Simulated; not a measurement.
# Layer-resolved density of states of H/Cu(110)

The density of states of H/Cu(110), projected onto the atoms of each layer (PBE, 6 × 6 k-points in the plane). Symbols along the top name the layers, the dashed line is the Fermi level. The brightest or darkest 1 % of values share one colour.

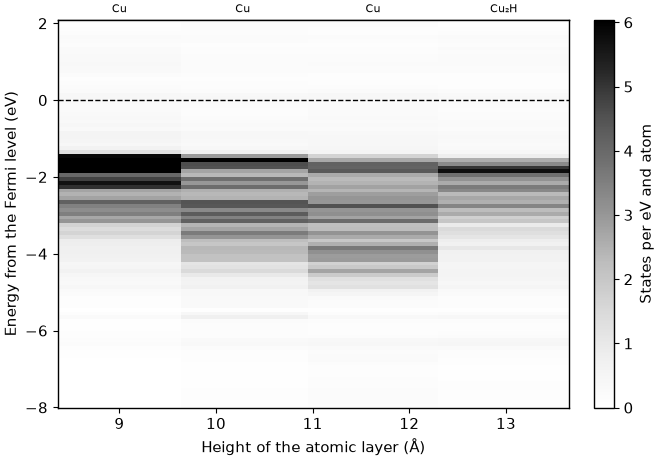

The filled Cu₂H states in this window gather around −2.0 eV: 56 % of them lie within 0.75 eV of it. Within 1 eV of the Fermi level the Cu layer at 9.0 Å has the most states, 0.33 per eV and atom, and the Cu₂H layer at 13.0 Å the fewest, 0.22. There is one H atom to 18.4 Å² of surface. H sits on the upper face alone, in hollows; whether it would rather sit elsewhere isn't told here. The lower face is bare. Only some of the empty bands were computed, so the map stops below the last of them and may lack states near its top.

Run time: 6.8 min on 4 threads of Intel Xeon Platinum 8259CL at 2.50GHz (Skylake/Cascade Lake), shared host (relaxation of atoms and DOS, PBE, Cu8H, 18 atoms, k-mesh 6×6×1, cutoff 420 eV).
